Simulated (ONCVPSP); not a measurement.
# How the debl of the d channel shapes an ONCV potential for Zr

One potential is built and tested. Then the debl of the d channel is changed, to learn what it costs or gains.

Program: ONCVPSP 4.0.1. Reference atom: PBE, fully relativistic, spherical and spin-unpolarised. All values are calculated.

**1. Starting point**

The settings as typed:

```
element                 : zirconium (Zr, Z = 40)
type                    : optimised norm-conserving Vanderbilt (ONCV)
frozen core             : [Ar] 3d10
valence charge          : 12
reference configuration : 4s2 4p6 4d2 5s2
partial waves           : 4s+5s: rc 2.30 bohr, ncon 4, nbas 8, qcut 4.3 1/bohr, 2 projectors; 4p: rc 1.35 bohr, ncon 4, nbas 8, qcut 6 1/bohr, 2 projectors, debl 0.9 Ha; 4d: rc 2.75 bohr, ncon 4, nbas 8, qcut 4.8 1/bohr, 2 projectors, debl 0.25 Ha
local potential         : polynomial inside 0.90 bohr (lpopt 5, dvloc0 0 Ha)
core correction         : not asked for
```

An earlier all-electron run gives the scale for the radii.

All-electron outer shells of the reference configuration (PBE, scalar-relativistic, ld1.x):

```tsv
shell	level (eV)	outermost node (bohr)	outermost maximum (bohr)
3d	-174.71	–	0.35
4s	-54.50	0.55	1.08
4p	-32.46	0.56	1.17
5s	-4.44	1.47	3.15
4d	-3.60	0.58	1.59
5p	-1.47	1.70	4.15
```

**2. The first potential**

Input file Zr.dat:

```
# ATOM AND REFERENCE CONFIGURATION
# atsym  z   nc   nv     iexc    psfile
  Zr 40.00    6    4        4      upf
#
#   n    l    f
    1    0    2.00
    2    0    2.00
    2    1    6.00
    3    0    2.00
    3    1    6.00
    3    2   10.00
    4    0    2.00
    4    1    6.00
    4    2    2.00
    5    0    2.00
#
# PSEUDOPOTENTIAL AND OPTIMIZATION
# lmax
    2
#
#   l,   rc,      ep,       ncon, nbas, qcut
    0    2.30    0.00    4    8    4.30
    1    1.35    0.00    4    8    6.00
    2    2.75    0.00    4    8    4.80
#
# LOCAL POTENTIAL
# lloc, lpopt,  rc(5),   dvloc0
    4    5    0.90    0.00
#
# VANDERBILT-KLEINMAN-BYLANDER PROJECTORs
# l, nproj, debl
    0    2    3.70
    1    2    0.90
    2    2    0.25
#
# MODEL CORE CHARGE
# icmod, fcfact, rcfact
    0    0.00    0.00
#
# LOG DERIVATIVE ANALYSIS
# epsh1, epsh2, depsh
   -4.00    5.00    0.02
#
# OUTPUT GRID
# rlmax, drl
    6.00    0.01
#
# TEST CONFIGURATIONS
# ncnf
    4
# nvcnf
#   n    l    f
    4
    4    0    2.00
    4    1    6.00
    4    2    2.00
    5    0    1.00
#
    4
    4    0    2.00
    4    1    6.00
    4    2    2.00
    5    0    0.00
#
    4
    4    0    2.00
    4    1    6.00
    4    2    1.00
    5    0    0.00
#
    5
    4    0    2.00
    4    1    6.00
    4    2    1.00
    5    0    2.00
    5    1    1.00
#
```

Command:

```bash
$ oncvpspr.x < Zr.dat > Zr.out
```

The output, Zr.out (without the consistency checks and plot data):

```text
ONCVPSP  (Optimized Norm-Conservinng Vanderbilt PSeudopotential)
relativistic version 4.0.1

#   n    l    f        energy (Ha)
    1    0    2.00    -6.5477212D+02
    2    0    2.00    -9.0708369D+01
    2    1    6.00    -7.9876864D+01    -8.3032086D+01
    3    0    2.00    -1.4866731D+01
    3    1    6.00    -1.1507125D+01    -1.2009417D+01
    3    2   10.00    -6.3794206D+00    -6.4711729D+00
    4    0    2.00    -2.0021208D+00
    4    1    6.00    -1.1717457D+00    -1.2369230D+00
    4    2    2.00    -1.3039644D-01    -1.3513378D-01
    5    0    2.00    -1.6313057D-01

Reference configufation results
  iterations    24
  all-electron total energy (Ha)   -3.59895598D+03

Begin loop to  construct optimized pseudo wave functions
and semi-local pseudopoentials for all angular momenta

Calculating optimized projector #   1

 for l=   0

    Fraction of norm inside rc  0.983317
    Optimizing pswf for qcut=   4.30 a_B^-1,  ecut=   9.26 Ha
    Residual kinetic energy error=  1.38D-05 Ha

    Energy error per electron        Cutoff
         Ha          eV             Ha
         0.01000     0.27211        3.66
         0.00100     0.02721        4.90
         0.00010     0.00272        5.91
         0.00001     0.00027       13.18

Calculating optimized projector #   2

 for l=   0

    Fraction of norm inside rc  0.113444
    Optimizing pswf for qcut=   4.30 a_B^-1,  ecut=   9.26 Ha
    Residual kinetic energy error=  8.08D-05 Ha

    Energy error per electron        Cutoff
         Ha          eV             Ha
         0.01000     0.27211        2.92
         0.00100     0.02721        4.22
         0.00010     0.00272        8.95
         0.00001     0.00027       36.23

WARNING wellstate: negative energy specified for n= 5 l=  1
WARNING scattering state with energy  0.25000000
WARNING will be used for the first projector

   Wellstate for l =  1  n =  5 kap= -2
     eigenvalue =   0.2500
     asymptotic potential =   0.7500
     half-point radius =  4.0008

Calculating optimized projector #   1

 for l=   1

    Fraction of norm inside rc  0.527111
    Optimizing pswf for qcut=   6.00 a_B^-1,  ecut=  18.00 Ha
    Residual kinetic energy error=  2.91D-03 Ha

    Energy error per electron        Cutoff
         Ha          eV             Ha
         0.01000     0.27211       12.53
         0.00100     0.02721       35.42
         0.00010     0.00272      104.19
         0.00001     0.00027      120.48

Calculating optimized projector #   2

 for l=   1

    Fraction of norm inside rc  0.082087
    Optimizing pswf for qcut=   6.00 a_B^-1,  ecut=  18.00 Ha
    Residual kinetic energy error=  9.38D-04 Ha

    Energy error per electron        Cutoff
         Ha          eV             Ha
         0.01000     0.27211        6.66
         0.00100     0.02721       17.75
         0.00010     0.00272       52.22
         0.00001     0.00027      138.96

   Wellstate for l =  1  n =  5 kap=  1
     eigenvalue =  -0.3369

Calculating optimized projector #   1

 for l=   1

    Fraction of norm inside rc  0.552974
    Optimizing pswf for qcut=   6.00 a_B^-1,  ecut=  18.00 Ha
    Residual kinetic energy error=  2.95D-03 Ha

    Energy error per electron        Cutoff
         Ha          eV             Ha
         0.01000     0.27211       10.52
         0.00100     0.02721       36.73
         0.00010     0.00272      105.14
         0.00001     0.00027      122.22

Calculating optimized projector #   2

 for l=   1

    Fraction of norm inside rc  0.081212
    Optimizing pswf for qcut=   6.00 a_B^-1,  ecut=  18.00 Ha
    Residual kinetic energy error=  9.35D-04 Ha

    Energy error per electron        Cutoff
         Ha          eV             Ha
         0.01000     0.27211        6.86
         0.00100     0.02721       17.72
         0.00010     0.00272       42.82
         0.00001     0.00027      136.32

   Wellstate for l =  2  n =  5 kap= -3
     eigenvalue =   0.1196
     asymptotic potential =   0.6196
     half-point radius = 11.5560

Calculating optimized projector #   1

 for l=   2

    Fraction of norm inside rc  0.724011
    Optimizing pswf for qcut=   4.80 a_B^-1,  ecut=  11.50 Ha
    Residual kinetic energy error=  3.21D-05 Ha

    Energy error per electron        Cutoff
         Ha          eV             Ha
         0.01000     0.27211        7.27
         0.00100     0.02721        9.13
         0.00010     0.00272       10.97
         0.00001     0.00027       20.30

Calculating optimized projector #   2

 for l=   2

    Fraction of norm inside rc  0.096708
    Optimizing pswf for qcut=   4.80 a_B^-1,  ecut=  11.50 Ha
    Residual kinetic energy error=  1.26D-05 Ha

    Energy error per electron        Cutoff
         Ha          eV             Ha
         0.01000     0.27211        6.03
         0.00100     0.02721        8.38
         0.00010     0.00272       10.16
         0.00001     0.00027       11.94

   Wellstate for l =  2  n =  5 kap=  2
     eigenvalue =   0.1149

Calculating optimized projector #   1

 for l=   2

    Fraction of norm inside rc  0.732923
    Optimizing pswf for qcut=   4.80 a_B^-1,  ecut=  11.50 Ha
    Residual kinetic energy error=  3.41D-05 Ha

    Energy error per electron        Cutoff
         Ha          eV             Ha
         0.01000     0.27211        7.32
         0.00100     0.02721        9.18
         0.00010     0.00272       11.03
         0.00001     0.00027       20.82

Calculating optimized projector #   2

 for l=   2

    Fraction of norm inside rc  0.094118
    Optimizing pswf for qcut=   4.80 a_B^-1,  ecut=  11.50 Ha
    Residual kinetic energy error=  1.32D-05 Ha

    Energy error per electron        Cutoff
         Ha          eV             Ha
         0.01000     0.27211        6.06
         0.00100     0.02721        8.40
         0.00010     0.00272       10.19
         0.00001     0.00027       11.97

Construct Vanderbilt / Kleinmman-Bylander projectors

B matrix Hermiticity error, ll=  0  kap= -1
   1   2    1.3404D-04

  Orthonormal projector coefficients  1.3176E+01  1.0661E+00

B matrix Hermiticity error, ll=  1  kap= -2
   1   2    1.3643D-04

  Orthonormal projector coefficients  1.2286E+01  2.5583E+00

B matrix Hermiticity error, ll=  1  kap=  1
   1   2    1.4493D-04

  Orthonormal projector coefficients  1.2368E+01  2.5775E+00

B matrix Hermiticity error, ll=  2  kap= -3
   1   2    9.3032D-06

  Orthonormal projector coefficients  7.1072E+00 -9.2426E-01

B matrix Hermiticity error, ll=  2  kap=  2
   1   2    9.4761D-06

  Orthonormal projector coefficients  7.3291E+00 -9.2488E-01

 Orthonormal scalar projector coefficients, l =  1
  1.2305E+01  2.5597E+00  1.2685E-02  4.8509E-04

 Orthonormal spin-orbit projector coefficients, l =  1
 -5.3512E-01  4.0016E-01  1.0268E-01 -3.5260E-02

 Orthonormal scalar projector coefficients, l =  2
  7.1957E+00 -9.2436E-01  9.5229E-05 -7.8143E-06

 Orthonormal spin-orbit projector coefficients, l =  2
 -1.0116E-01  9.7355E-03  3.5487E-03 -6.2942E-04

Pseudoatom total energy  -47.073372

Diagnostic tests using Vanderbilt-Kleinman-Bylander pseudopotentials
  relativistic with J = L +/- 1/2 projectors

   l  kap   rcore       rmatch      e in        delta e    norm test   slope test

   0  -1   2.3068371   2.3768777  -2.0021208   0.0000002   1.0000319   1.0000177
   0  -1   2.3068371   2.3768777  -0.1631306   0.0000007   1.0000121   1.0000082

   1  -2   1.3545550   1.3956822  -1.1717457  -0.0000218   1.0000968   1.0001487
   1   1   1.3545550   1.3956822  -1.2369230   0.0000030   1.0001042   1.0001042
   1  -2   1.3545550   1.3956822   0.2500000   0.0000012   1.0002766   1.0002766
   1   1   1.3545550   1.3956822   0.2364574   0.0000020   1.0002831   1.0002831

   2  -3   2.7603004   2.8441091  -0.1303964  -0.0000008   1.0000395   1.0000462
   2   2   2.7603004   2.8441091  -0.1351338   0.0000001   1.0000424   1.0000364
   2  -3   2.7603004   2.8441091   0.1196036  -0.0000002   1.0000864   1.0000864
   2   2   2.7603004   2.8441091   0.1186129  -0.0000002   1.0000875   1.0000875

Diagnostic tests using Vanderbilt-Kleinman-Bylander pseudopotentials
  relativistic with scalar and spin-orbit non-local projectors

   l  kap   rcore       rmatch      e in        delta e    norm test   slope test

   0  -1   2.3068371   2.3768777  -2.0021208   0.0000002   1.0000319   1.0000177
   0  -1   2.3068371   2.3768777  -0.1631306   0.0000007   1.0000121   1.0000082

   1  -2   1.3545550   1.3956822  -1.1717457  -0.0000785   1.0000946   1.0000304
   1   1   1.3545550   1.3956822  -1.2369230  -0.0000560   1.0001031   1.0000014
   1  -2   1.3545550   1.3956822   0.2500000  -0.0000985   1.0002738   1.0002738
   1   1   1.3545550   1.3956822   0.2364574  -0.0000955   1.0002795   1.0002795

   2  -3   2.7603004   2.8441091  -0.1303964  -0.0000288   1.0000802   0.9999318
   2   2   2.7603004   2.8441091  -0.1351338  -0.0000286   1.0000850   0.9999271
   2  -3   2.7603004   2.8441091   0.1196036  -0.0000599   1.0001277   1.0001277
   2   2   2.7603004   2.8441091   0.1186129  -0.0000608   1.0001282   1.0001282

Ghost test for J = L + 1/2

 Testing for bound ghosts
   n   l    E NL Schr. Eq   E Basis Diag.   E Cutoff

   1   0       -2.002121       -2.002114     49.87
       0                       -1.343645     49.87  WARNING - GHOST(-)
   2   0       -0.163130       -0.148722     49.87

   2   1       -1.171767       -1.170098    164.52

   3   2       -0.130397       -0.129783     45.23

 Testing for highly-localized positive-energy ghosts
       l    <radius>/rc     E Basis Diag.   E Cutoff

       2        0.546111        9.646301     45.23  WARNING - GHOST(+)

Ghost test for J = L - 1/2

 Testing for bound ghosts
   n   l    E NL Schr. Eq   E Basis Diag.   E Cutoff

   1   0       -2.002121       -2.002114     49.87
       0                       -1.343645     49.87  WARNING - GHOST(-)
   2   0       -0.163130       -0.148722     49.87

   2   1       -1.236920       -1.235606    164.52

   3   2       -0.135134       -0.134576     45.23

 Testing for highly-localized positive-energy ghosts
       l    <radius>/rc     E Basis Diag.   E Cutoff

       1        0.990394        9.826232    164.52  WARNING - GHOST(+)

       2        0.636191        9.850468     45.23  WARNING - GHOST(+)

Test configuration 0

   n   l kap    f        eae           eps        diff
   1   0  -1  2.0000 -654.77211931
   2   0  -1  2.0000  -90.70836883
   2   1  -2  4.0000  -79.87686378
   2   1   1  2.0000  -83.03208626
   3   0  -1  2.0000  -14.86673142
   3   1  -2  4.0000  -11.50712490
   3   1   1  2.0000  -12.00941668
   3   2  -3  6.0000   -6.37942064
   3   2   2  4.0000   -6.47117294
   4   0  -1  2.0000   -2.00212080   -2.00212057    2.33E-07
   4   1  -2  4.0000   -1.17174569   -1.17176747   -2.18E-05
   4   1   1  2.0000   -1.23692299   -1.23692001    2.97E-06
   4   2  -3  1.2000   -0.13039644   -0.13039728   -8.42E-07
   4   2   2  0.8000   -0.13513378   -0.13513368    1.00E-07
   5   0  -1  2.0000   -0.16313057   -0.16312986    7.06E-07

    Total energies and differences
      AE_ref= -3.59895598E+03  AE_tst= -3.59895598E+03  dif=  0.00E+00
      PS_ref= -4.70733721E+01  PS_tst= -4.70733721E+01  dif=  2.84E-14
      PSP excitation error= -2.84E-14

Test configuration 1

   n   l kap    f        eae           eps        diff
   1   0  -1  2.0000 -655.02003005
   2   0  -1  2.0000  -90.95380611
   2   1  -2  4.0000  -80.12245378
   2   1   1  2.0000  -83.27772176
   3   0  -1  2.0000  -15.11233182
   3   1  -2  4.0000  -11.75269547
   3   1   1  2.0000  -12.25499819
   3   2  -3  6.0000   -6.62482104
   3   2   2  4.0000   -6.71657545
   4   0  -1  2.0000   -2.24737720   -2.24916394   -1.79E-03
   4   1  -2  4.0000   -1.41719108   -1.41793023   -7.39E-04
   4   1   1  2.0000   -1.48235187   -1.48314741   -7.96E-04
   4   2  -3  1.2000   -0.36476599   -0.36498464   -2.19E-04
   4   2   2  0.8000   -0.36995486   -0.37018650   -2.32E-04
   5   0  -1  1.0000   -0.36541470   -0.36550927   -9.46E-05

    Total energies and differences
      AE_ref= -3.59895598E+03  AE_tst= -3.59869368E+03  dif=  2.62E-01
      PS_ref= -4.70733721E+01  PS_tst= -4.68110422E+01  dif=  2.62E-01
      PSP excitation error= -2.83E-05

Test configuration 2

   n   l kap    f        eae           eps        diff
   1   0  -1  2.0000 -655.31301457
   2   0  -1  2.0000  -91.24358012
   2   1  -2  4.0000  -80.41241935
   2   1   1  2.0000  -83.56774675
   3   0  -1  2.0000  -15.40190335
   3   1  -2  4.0000  -12.04221022
   3   1   1  2.0000  -12.54454462
   3   2  -3  6.0000   -6.91413765
   3   2   2  4.0000   -7.00590080
   4   0  -1  2.0000   -2.53426599   -2.53876332   -4.50E-03
   4   1  -2  4.0000   -1.70291057   -1.70479807   -1.89E-03
   4   1   1  2.0000   -1.76831277   -1.77036389   -2.05E-03
   4   2  -3  1.2000   -0.63341270   -0.63398786   -5.75E-04
   4   2   2  0.8000   -0.63912168   -0.63971985   -5.98E-04
   5   0  -1  0.0000   -0.58927873   -0.58927873    0.00E+00

    Total energies and differences
      AE_ref= -3.59895598E+03  AE_tst= -3.59821814E+03  dif=  7.38E-01
      PS_ref= -4.70733721E+01  PS_tst= -4.63352254E+01  dif=  7.38E-01
      PSP excitation error= -3.05E-04

Test configuration 3

   n   l kap    f        eae           eps        diff
   1   0  -1  2.0000 -655.79555947
   2   0  -1  2.0000  -91.73392652
   2   1  -2  4.0000  -80.90227550
   2   1   1  2.0000  -84.05747217
   3   0  -1  2.0000  -15.88660124
   3   1  -2  4.0000  -12.52680428
   3   1   1  2.0000  -13.02930951
   3   2  -3  6.0000   -7.39952944
   3   2   2  4.0000   -7.49135818
   4   0  -1  2.0000   -2.99582580   -2.99542381    4.02E-04
   4   1  -2  4.0000   -2.15229713   -2.15000551    2.29E-03
   4   1   1  2.0000   -2.21997760   -2.21763368    2.34E-03
   4   2  -3  0.6000   -1.03350984   -1.02935395    4.16E-03
   4   2   2  0.4000   -1.04038713   -1.03611839    4.27E-03
   5   0  -1  0.0000   -0.89258762   -0.89258762    0.00E+00

    Total energies and differences
      AE_ref= -3.59895598E+03  AE_tst= -3.59738675E+03  dif=  1.57E+00
      PS_ref= -4.70733721E+01  PS_tst= -4.55051718E+01  dif=  1.57E+00
      PSP excitation error=  1.03E-03

Test configuration 4

   n   l kap    f        eae           eps        diff
   1   0  -1  2.0000 -654.92092491
   2   0  -1  2.0000  -90.86577480
   2   1  -2  4.0000  -80.03363926
   2   1   1  2.0000  -83.18869782
   3   0  -1  2.0000  -15.02154327
   3   1  -2  4.0000  -11.66192418
   3   1   1  2.0000  -12.16427598
   3   2  -3  6.0000   -6.53490973
   3   2   2  4.0000   -6.62668822
   4   0  -1  2.0000   -2.14617865   -2.14145119    4.73E-03
   4   1  -2  4.0000   -1.30799328   -1.30494355    3.05E-03
   4   1   1  2.0000   -1.37462954   -1.37136050    3.27E-03
   4   2  -3  0.6000   -0.23041007   -0.22789999    2.51E-03
   4   2   2  0.4000   -0.23606758   -0.23345891    2.61E-03
   5   0  -1  2.0000   -0.21572666   -0.21566598    6.07E-05
   5   1  -2  0.6667   -0.08674504   -0.08682419   -7.92E-05
   5   1   1  0.3333   -0.09167002   -0.09175055   -8.05E-05

    Total energies and differences
      AE_ref= -3.59895598E+03  AE_tst= -3.59884576E+03  dif=  1.10E-01
      PS_ref= -4.70733721E+01  PS_tst= -4.69642211E+01  dif=  1.09E-01
      PSP excitation error=  1.07E-03
```

It took 8.1 s on 1 thread, shared host.

The projector energies used in the p channel were -1.172, 0.250 Ha (j = l + 1/2); the program set a typed value aside.

**3. Transferability, from the output's test configurations**

Energies count from the reference configuration 4s2 4p6 4d2 5s2; the error is all-electron less pseudo.

| valence configuration | charge | ΔE all-electron (eV) | error AE − PS (meV) |
| --- | --- | --- | --- |
| 4s2 4p6 4d2 5s1 | +1 | 7.138 | -0.8 |
| 4s2 4p6 4d2 5s0 | +2 | 20.078 | -8.3 |
| 4s2 4p6 4d1 5s0 | +3 | 42.701 | +28 |
| 4s2 4p6 4d1 5s2 5p1 | 0 | 2.999 | +29 |

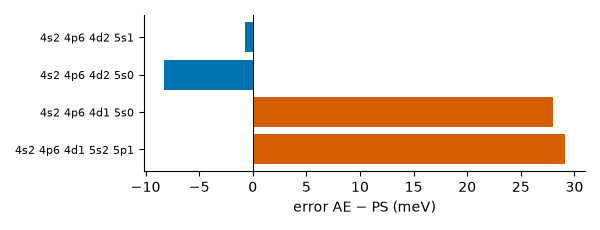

Error of the potential in each test configuration.

**4. Does it scatter like the atom?**

Taken from the files of the generation run. The phase is arctan(r·R′/R) of the radial function R, unwrapped, with energies in Ha. A pole is an energy at which the radial function vanishes at the test radius. The pseudo phase is shifted by a multiple of π to meet the all-electron one at the reference energy. Levels narrower than the energy grid can be missing from the poles. n/a: a narrow level or a reset projector energy made the automatic matching unsafe. The last column is the largest difference on the grid between −0.5 and +0.5 Ha.

| channel | radius (bohr) | reference (Ha) | poles AE | poles PS | window around the reference with phases within 0.05 rad (Ha) | largest difference near zero (rad) |
| --- | --- | --- | --- | --- | --- | --- |
| s | 2.33 | -0.16 | -1.91, 2.50 | -1.91, 2.49 | n/a | n/a |
| p3/2 | 1.37 | -1.17 | 2.03 | 2.03 | the whole range | 0.000 |
| p1/2 | 1.37 | -1.24 | 1.80 | 1.80 | the whole range | 0.000 |
| d5/2 | 2.79 | -0.13 | 0.14, 2.79 | 0.14, 2.96 | below 3.5 | 0.000 |
| d3/2 | 2.79 | -0.14 | 0.13, 2.77 | 0.13, 2.95 | below 3.5 | 0.000 |

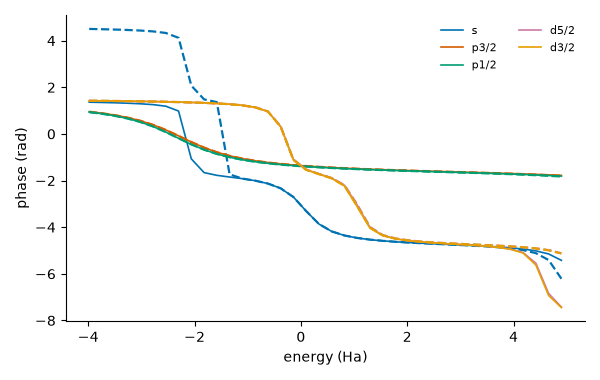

Phases by channel: all-electron solid, pseudo dashed.

**5. Plane-wave cutoff and ghosts**

Read off the output, the cutoffs (Ha) at which the residual kinetic energy of the hardest occupied pseudo-wave falls to 1 and 0.1 mHa per electron: 37 Ha and 105 Ha.

The program's own ghost test: GHOST(-) flagged for s at -36.6 eV; GHOST(+) flagged for d5/2 at 262.5 eV, p1/2 at 267.4 eV, d3/2 at 268.0 eV.

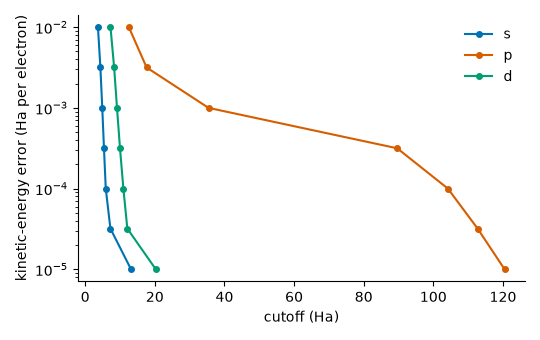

Convergence profile of the first projector's wave in each channel.

(Part 1 of 3 ends here.)
